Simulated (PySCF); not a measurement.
## Single-point calculation, with input and output: BiNH3 (charge +3)

- system: BiNH3, charge +3
- method: RKS CAM-B3LYP, Bi def2-SVP with ECP60, N def2-SVP, H def2-SVP; non-relativistic Hamiltonian with a scalar-relativistic core potential; density fitting (PySCF 2.14.0)

It belongs to a series of runs on one base structure; here: singlet excitations, Tamm-Dancoff CAM-B3LYP.

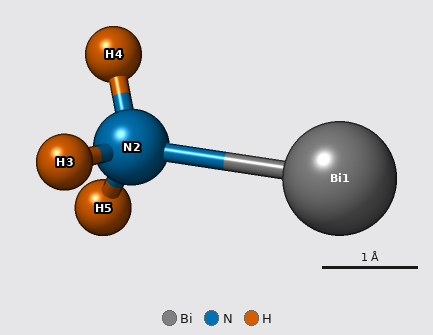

The structure as given in the input (ball-and-stick view, seen at a tilt; atoms are numbered from 1 in the order of the input). Sticks mark near contacts. Bond lengths as drawn: Bi–N 2.32 Å and H–N 1.05 Å.

Input
```python
mol = gto.M(atom='''
Bi     0.00000     0.00000    -0.16258
N     -0.00000    -0.00000     2.15538
H      0.96610     0.00004     2.57520
H     -0.48308     0.83665     2.57520
H     -0.48302    -0.83669     2.57520''',
    basis={'Bi': 'def2-SVP', 'N': 'def2-SVP', 'H': 'def2-SVP'},
    ecp={'Bi': 'def2-SVP'},
    charge=3, spin=0)
mf = dft.RKS(mol, xc='CAMB3LYP')
mf.grids.atom_grid = (50, 194)  # f atoms: at least (60, 302), unpruned
mf = mf.density_fit()  # Bi def2-universal-JKFIT, N def2-universal-JKFIT, H def2-universal-JKFIT
mf.conv_tol = 1e-08; mf.max_cycle = 55
mf.kernel(dm0)
```

The script is an equivalent of the set-up of the self-consistent field. The run itself was carried out by a driver, which started from the orbitals of the step before it where there was one and computed the further properties.

Run on 2 threads of Arm Neoverse V1, 24 GiB of memory available, shared host.

Launched with:
```bash
OMP_NUM_THREADS=2 python <driver script>
```

Output
```
init E= -269.55506912942
  HOMO = -1.12279270997163  LUMO = -0.824344416300857  gap/eV = 8.12119
cycle= 1 E= -269.555593882454  delta_E= -0.000525  |g|= 0.0191  |ddm|= 0.0947
  HOMO = -1.11994939521316  LUMO = -0.826709607365466  gap/eV = 7.97946
cycle= 2 E= -269.555540096428  delta_E= 5.38e-05  |g|= 0.0247  |ddm|= 0.0324
  HOMO = -1.12333451151429  LUMO = -0.826204184142166  gap/eV = 8.08533
cycle= 3 E= -269.555676538109  delta_E= -0.000136  |g|= 0.00102  |ddm|= 0.0184
  HOMO = -1.12320834839504  LUMO = -0.826197444373294  gap/eV = 8.08208
cycle= 4 E= -269.555676826937  delta_E= -2.89e-07  |g|= 0.000173  |ddm|= 0.00148
  HOMO = -1.1232561309995  LUMO = -0.826244278562838  gap/eV = 8.08210
cycle= 5 E= -269.555676838133  delta_E= -1.12e-08  |g|= 2.21e-05  |ddm|= 0.000303
  HOMO = -1.12325455379121  LUMO = -0.826236896174378  gap/eV = 8.08226
cycle= 6 E= -269.555676838494  delta_E= -3.61e-10  |g|= 6.36e-06  |ddm|= 3.99e-05
  HOMO = -1.12325353073151  LUMO = -0.826237365857854  gap/eV = 8.08222
Extra cycle  E= -269.555676838525  delta_E= -3.12e-11  |g|= 3.88e-06  |ddm|= 1.51e-05
converged SCF energy = -269.555676838525
```

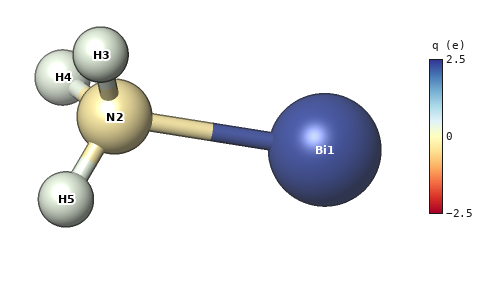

Mulliken charges, as the colour of each atom (ball-and-stick view, seen at a tilt; atoms are numbered from 1 in the order of the input; Mulliken charges depend strongly on the basis). By element: Bi +2.34, N −0.31 and H +0.32 e.

Key numbers

- outcome: converged
- total energy: −269.555677 hartree
- HOMO: −30.57 eV
- LUMO: −22.48 eV
- wall time: 4.6 s (CPU time 9.3 s)
- peak memory: 1.3 GiB
